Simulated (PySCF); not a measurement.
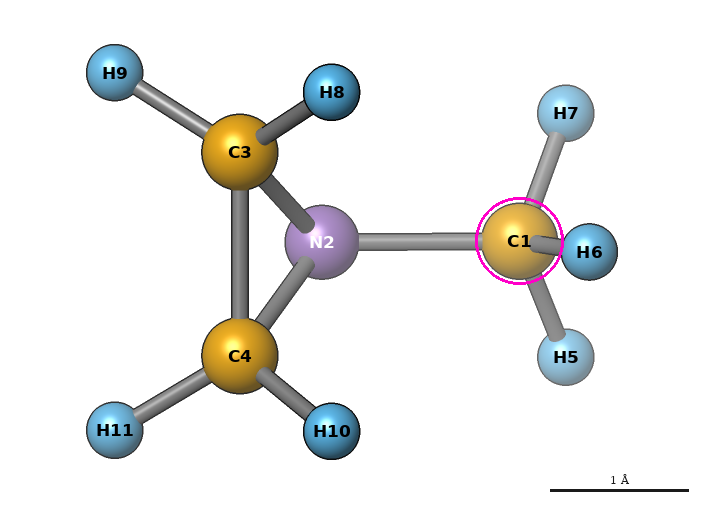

Orthographic view. Distant atoms are faded towards the background colour. The geometry was computed by an optimisation with PBE0-D3(BJ)/def2-SVP. No frequency run is at hand to confirm it as a minimum.

Q: Name the neighbours of the circled atom.

A: The circled atom is C1; it is bonded to N2, H5, H6, H7.

Q: Of N2 and C4, which is nearer the viewer?

A: C4; the bond to N2 points away from the viewer, so it looks shorter than its 1.44 Å.

Q: What is the shortest path along bonds from the circled atom to H11?

A: C1–N2–C4–H11, 3 bonds; through space the two are 3.35 Å apart.

Cost: the PBE0-D3(BJ)/def2-SVP geometry optimisation behind this (11 atoms in its input) needed 7.1 s (wall time) on one thread (processor not recorded).
